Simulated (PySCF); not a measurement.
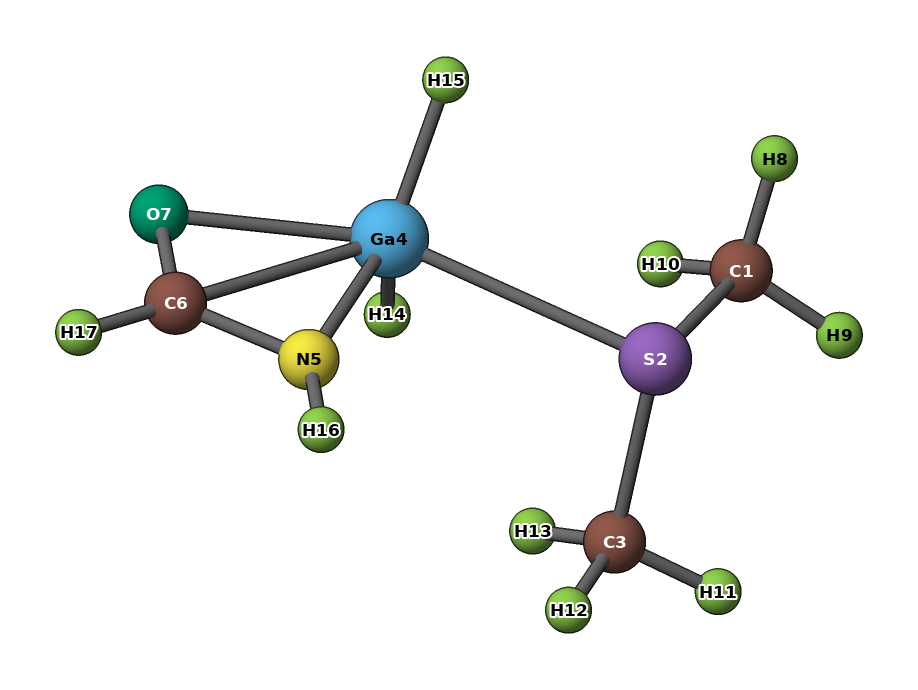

The questions are on IAO charges. The geometry was computed by an optimisation with GFN2-xTB. No frequency run is at hand to confirm it as a minimum. Properties computed with PBE0/pcSseg-1, gas phase (PySCF 2.14.0).

Give the IAO charges atom by atom.

| atom | value (e) |
| --- | --- |
| C1 | −0.50 |
| S2 | 0.25 |
| C3 | −0.50 |
| Ga4 | 0.46 |
| N5 | −0.55 |
| C6 | 0.29 |
| O7 | −0.49 |
| H8 | 0.18 |
| H9 | 0.16 |
| H10 | 0.16 |
| H11 | 0.16 |
| H12 | 0.17 |
| H13 | 0.16 |
| H14 | −0.17 |
| H15 | −0.16 |
| H16 | 0.27 |
| H17 | 0.14 |

The geometry is semi-empirical. Around Ga such bond lengths and angles can be off by a tenth of an ångström or more and by several degrees, and values that hang on the shape move with them.

The PBE0/pcSseg-1 NMR shielding run behind this (17 atoms in its input) needed 19 s on one thread of AMD EPYC 9R45, with a peak memory of 0.85 GiB. The host was shared with other jobs, which can slow a run.
